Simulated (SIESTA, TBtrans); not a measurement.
# 9 atomic layers of GaAs(001), As-terminated, between Ag(100) leads (relaxed at zero bias, lead layers held): electron transport, part 3 of 3

Aim: how much does the transmission of 9 atomic layers of GaAs(001), As-terminated, between Ag(100) leads (relaxed at zero bias, lead layers held) hang on the level of theory, and what does each level cost? The current runs along the third cell vector; the first and last atoms are layers of the leads.

SIESTA 5.4.2 and TBtrans 5.4.2; PBE, numerical atomic orbitals (DZP), PseudoDojo norm-conserving files converted to PSML; other levels are named step by step (the session's first sound run).

So far, conductance (G₀): step 5 (transmission at zero bias, case PBE, DZP, periodic) 0.0737. Also open channels of the lead: step 5 1.84.

## (6) The junction at zero bias, case basis SZP

This step: PBE, numerical atomic orbitals (SZP), PseudoDojo norm-conserving files converted to PSML; periodic run of the junction (SIESTA 5.4.2).

Changed here: basis SZP. A smaller basis is cheaper as a rule and a larger one more complete; the conductance shows what that is worth. The electrode was run again at this level first.

DEV.fdf

```
SystemLabel DEV
NumberOfAtoms 35
NumberOfSpecies 3
%block ChemicalSpeciesLabel
  1 47 Ag
  2 33 As
  3 31 Ga
%endblock ChemicalSpeciesLabel
LatticeConstant 1.0 Ang
%block LatticeVectors
  4.150000 0.000000 0.000000
  0.000000 4.150000 0.000000
  0.000000 0.000000 39.703082
%endblock LatticeVectors
AtomicCoordinatesFormat Ang
%block AtomicCoordinatesAndAtomicSpecies
  0.000000 0.000000 1.037500 1
  2.075000 2.075000 1.037500 1
  2.075000 0.000000 3.112500 1
  0.000000 2.075000 3.112500 1
  0.000000 0.000000 5.187500 1
  2.075000 2.075000 5.187500 1
  2.075000 0.000000 7.262500 1
  0.000000 2.075000 7.262500 1
  -0.000000 0.000000 9.320319 1
  2.075000 2.075000 9.309008 1
  2.075000 -0.000000 11.258139 1
  -0.000000 2.075000 11.506961 1
  0.000000 0.000000 13.202683 2
  2.075000 0.000000 14.638949 3
  2.075000 2.075000 16.022402 2
  -0.000000 2.075000 17.415774 3
  0.000000 0.000000 18.814903 2
  2.075000 0.000000 20.212762 3
  2.075000 2.075000 21.605146 2
  0.000000 2.075000 22.988781 3
  0.000000 -0.000000 24.428577 2
  2.075000 0.000000 26.121981 1
  -0.000000 2.075000 26.372384 1
  -0.000000 -0.000000 28.312699 1
  2.075000 2.075000 28.323660 1
  2.075000 0.000000 30.373120 1
  0.000000 2.075000 30.379713 1
  0.000000 0.000000 32.440582 1
  2.075000 2.075000 32.440582 1
  2.075000 0.000000 34.515582 1
  0.000000 2.075000 34.515582 1
  0.000000 0.000000 36.590582 1
  2.075000 2.075000 36.590582 1
  2.075000 0.000000 38.665582 1
  0.000000 2.075000 38.665582 1
%endblock AtomicCoordinatesAndAtomicSpecies
XC.Functional GGA
XC.Authors PBE
PAO.BasisSize SZP
PAO.EnergyShift 0.01 Ry
PAO.SplitNorm 0.15
Mesh.Cutoff 300 Ry
ElectronicTemperature 300 K
Spin non-polarized
MaxSCFIterations 200
SCF.MustConverge true
SCF.DM.Tolerance 0.0001
SCF.H.Tolerance 0.001 eV
SCF.Mixer.Method Pulay
SCF.Mixer.Weight 0.05
SCF.Mixer.History 10
WriteMullikenPop 1
%block kgrid.MonkhorstPack
  6 0 0 0.0
  0 6 0 0.0
  0 0 2 0.0
%endblock kgrid.MonkhorstPack
%block TS.Elecs
  Left
  Right
%endblock TS.Elecs
%block TS.Elec.Left
  HS ELEC.TSHS
  DM-init bulk
  chemical-potential Left
  semi-inf-direction -A3
  electrode-position 1
  bulk true
  Eta 0.0001 eV
  Out-of-core true
  tbt.Out-of-core false
%endblock TS.Elec.Left
%block TS.Elec.Right
  HS ELEC.TSHS
  DM-init bulk
  chemical-potential Right
  semi-inf-direction +A3
  electrode-position end -1
  bulk true
  Eta 0.0001 eV
  Out-of-core true
  tbt.Out-of-core false
%endblock TS.Elec.Right
%block TS.ChemPots
  Left
  Right
%endblock TS.ChemPots
%block TS.ChemPot.Left
  mu V/2
  contour.eq
    begin
      C-Left
      T-Left
    end
%endblock TS.ChemPot.Left
%block TS.Contour.C-Left
  part circle
  from -110.0 eV + V/2 to -10 kT + V/2
  points 40
  method g-legendre
%endblock TS.Contour.C-Left
%block TS.Contour.T-Left
  part tail
  from prev to inf
  points 10
  method g-fermi
%endblock TS.Contour.T-Left
%block TS.ChemPot.Right
  mu -V/2
  contour.eq
    begin
      C-Right
      T-Right
    end
%endblock TS.ChemPot.Right
%block TS.Contour.C-Right
  part circle
  from -110.0 eV - V/2 to -10 kT - V/2
  points 40
  method g-legendre
%endblock TS.Contour.C-Right
%block TS.Contour.T-Right
  part tail
  from prev to inf
  points 10
  method g-fermi
%endblock TS.Contour.T-Right
TS.Elecs.Neglect.Principal true
TS.Contours.Eq.Pole 2.5 eV
%block TS.Contours.nEq
  neq
%endblock TS.Contours.nEq
%block TS.Contour.nEq.neq
  part line
  from -|V|/2 - 5 kT to |V|/2 + 5 kT
  delta 0.02 eV
  method mid-rule
%endblock TS.Contour.nEq.neq
Diag.ParallelOverK true
SaveElectrostaticPotential true
DM.UseSaveDM true
SolutionMethod diagon
TS.HS.Save true
```

On the command line:

```bash
$ OMP_NUM_THREADS=1 mpirun -n 4 siesta DEV.fdf > szp.scf0.out
```

What it wrote:

```text
[...]
initatomlists: Number of atoms, orbitals, and projectors:     35   464   630
siesta: k-grid: Number of k-points = 46
Attempting to read DM from file... Failed...
InitMesh: MESH = 48 x 48 x 432 = 995328
[...]
iscf     Eharris(eV)        E_KS(eV)     FreeEng(eV)     dDmax    Ef(eV) dHmax(eV)
[...]
scf:   24  -132383.142488  -132383.142487  -132383.156564  0.000068 -2.713139  0.002537
   scf:   25  -132383.142485  -132383.142486  -132383.156565  0.000057 -2.713193  0.002397
   scf:   26  -132383.142487  -132383.142487  -132383.156566  0.000045 -2.713286  0.001326
   scf:   27  -132383.142487  -132383.142487  -132383.156566  0.000044 -2.713385  0.000987
[...]
SCF Convergence by DM+H criterion
max |DM_out - DM_in|         :     0.0000442284
max |H_out - H_in|      (eV) :     0.0009868578
SCF cycle converged after 27 iterations
siesta:         Total = -132383.142487
siesta:         Fermi =      -2.713385
Job completed
```

Wall time 3 min (4 MPI ranks of Arm Neoverse V1, shared host); peak memory 1.3 GiB.

Numbers from this step:

| Quantity | Value |
| --- | --- |
| free energy | -132383.1566 eV |
| Fermi energy | -2.713 eV |
| orbitals | 464 |
| lead step | -0.003636 eV |

Counted from each run's Fermi level, the end layer's on-site energies lie 0.0036 eV from those of the bulk electrode, a small step on average. The largest force on an atom between the electrode layers is 0.52 eV/Å.

## (7) T(E) at 0 V, case basis SZP

This step: PBE, numerical atomic orbitals (SZP), PseudoDojo norm-conserving files converted to PSML; Hamiltonian of the periodic cell between leads' self-energies (TBtrans 5.4.2).

TBT.fdf

```
TS.Voltage 0 eV
TBT.HS DEV.TSHS
%block TBT.k
  12 0 0 0.0
  0 12 0 0.0
  0 0 1 0.0
%endblock TBT.k
%block TBT.Contour.line
  from -1.02 eV to 1.02 eV
  delta 0.04 eV
  method mid-rule
%endblock TBT.Contour.line
TBT.T.Bulk true
TBT.DOS.Gf true
TBT.T.Eig 0
TBT.Elecs.Eta 0.0001 eV
%include DEV.fdf
```

On the command line:

```bash
$ OMP_NUM_THREADS=1 mpirun -n 4 tbtrans TBT.fdf > szp.tbt0.out
```

What it wrote:

```text
[set-up: chosen lines alone; mixer, timer, moment and ruler lines and repeats of a warning are left out throughout]
                           *  WELCOME TO TBtrans  *
reinit: Reading from file TBT.fdf
reinit: System Label: DEV
tbt: Number of transport k-points = 74
tbt: Electronic temperature (reference)             =  300.0000 K
tbt: No applied bias
tbt:           >> Electrodes <<
tbt: >> Left
tbt:   Chemical shift                               =    0.000000 eV
tbt:   Electronic temperature                       =  300.000000 K
[...]
tbt:   Electronic temperature                       =  300.000000 K
tbt:   Electrode self-energy imaginary Eta          =  0.1000E-03 eV
ts:              >> TBtrans contour <<
 Left principal cell is perfect!
 Right principal cell is perfect!
Region (19): [A]-device
  [ 9 -- 27 ]
  [ 1 -- 8 ]
  [ 9 -- 14 ]
  [ 28 -- 35 ]
  [ 21 -- 27 ]
Region (4): [TRI] device region
tbt: [memory] sum of electrode and sparse: 8.643 MB
tbt: Estimated file size of DEV.TBT.nc: 6.732 MB
[...]
Currents (ensure entire Fermi function window):
Left -> Right, V [V] / I [A]:  0.00000     V /  0.00000     A
Left -> Right, V [V] / P [W]:  0.00000     V /  0.00000     W
```

Wall time 2.1 min (4 MPI ranks); peak memory 0.21 GiB.

Numbers from this step:

```
transmission at the Fermi level : 0.06429
conductance                     : 0.06684 G₀
conductance per area            : 3.01e13 S/m²
```

One spin. Transmission against energy, zero at the Fermi level:

```tsv
energy (eV)	transmission
-1.000	0.181
-0.920	0.199
-0.880	0.190
-0.760	0.124
-0.640	0.105
-0.520	0.108
-0.400	0.0948
-0.280	0.0666
-0.240	0.0841
-0.160	0.0586
-0.040	0.0614
0.000	0.0643
0.040	0.0789
0.160	0.0702
0.280	0.0755
0.400	0.0820
0.520	0.0930
0.640	0.109
0.760	0.128
0.880	0.148
1.000	0.172
```

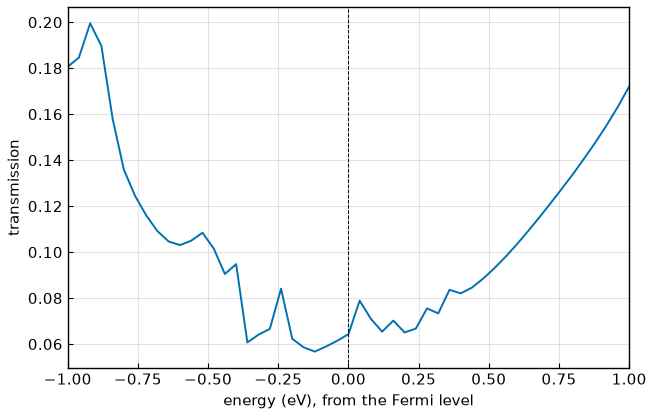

Transmission, plotted against energy.

The conductance is 0.0668 G0, 9.3 % under that of the case PBE, DZP, periodic. Per area that is a resistance of 0.0333 Ω µm².

## (8) The ladder of levels

This step: transmission of one junction over levels of basis, functional and code, with cost (SIESTA post-processed).

The levels are set side by side. They share one geometry, unless a row names other leads, so they differ by the settings that each row names.

Times from shared hosts. Ladder, by row:

```tsv
level	program	T at E_F, sum over listed spins	conductance (G0)	r.m.s. of T(E) from the first row	core-minutes, all zero-bias steps
PBE, DZP, periodic	TBtrans	0.07146	0.07366	0	59.61
basis SZP	TBtrans	0.06429	0.06684	0.01087	21.32
```

1e-10 stands for smaller values and for energies where a level's lead has no channel. Table of transmission by energy, zero at the Fermi level:

```tsv
energy (eV)	PBE, DZP, periodic	basis SZP
-1.000	0.199	0.181
-0.920	0.192	0.199
-0.800	0.152	0.136
-0.720	0.132	0.116
-0.600	0.114	0.103
-0.520	0.114	0.108
-0.400	0.0978	0.0948
-0.320	0.0687	0.0641
-0.240	0.0894	0.0841
-0.200	0.0670	0.0623
-0.120	0.0636	0.0567
0.000	0.0715	0.0643
0.080	0.0880	0.0710
0.120	0.0734	0.0654
0.200	0.0742	0.0651
0.320	0.0829	0.0734
0.400	0.0934	0.0820
0.480	0.0994	0.0885
0.600	0.115	0.103
0.720	0.133	0.121
0.800	0.146	0.134
0.880	0.161	0.148
1.000	0.186	0.172
```

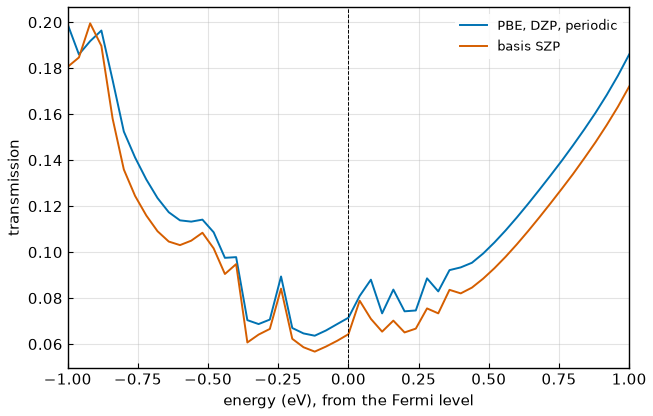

Transmission against energy.

## (9) Outcome

- conductance, PBE, DZP, periodic: 0.0737 G₀
- conductance, basis SZP: 0.0668 G₀
- largest force component left on a free atom in the relaxation shown, at its settings: 0.0783 eV/Å

**Reading.** The conductance is 0.0737 G0 by PBE, DZP, periodic and spans 0.0668 (basis SZP) to 0.0737 G0 (PBE, DZP, periodic) over the 2 levels of the ladder counted here; side tests aren't counted. So the choice hardly matters here. In the case PBE, DZP, periodic the junction passes 4.0 % of what the lead's channels allow. Among rungs that give a conductance the cost spans 21 to 60 core-minutes on shared hosts, where costs within about 30 % count as alike and the number of cycles enters too; among the ladder's rungs the cheapest within 10 % of the conductance by PBE, DZP, periodic is basis SZP, a match at the Fermi level that need not hold over the whole curve. In the case basis SZP T(E) doesn't run one way near the Fermi level; it lies from 0.059 to 0.079 within 0.08 eV. The transverse mesh and the energy step were not refined, so the conductance is not shown to be converged. The barrier is strained to the lead's lattice, with one termination and registry; semilocal functionals give it too small a gap. Of the session's 8 records, 1 is not shown: repeated electrode runs and relaxations, cycles of the same form as earlier ones, some side tests of settings, or summaries that rest on unsound runs.

[Logs are printed without paths, hosts, clocks, repeated set-up lines and the standing remarks that a program may print on its own settings, such as how far it seeks lower states.]

[Hosts, paths, dates, database ids (printed as entryN), source tags and the programs' standing remarks are cut or masked in the printed files.]

[The hand estimate by Mott's formula is printed only where it lies within 25 % of the full integral.]
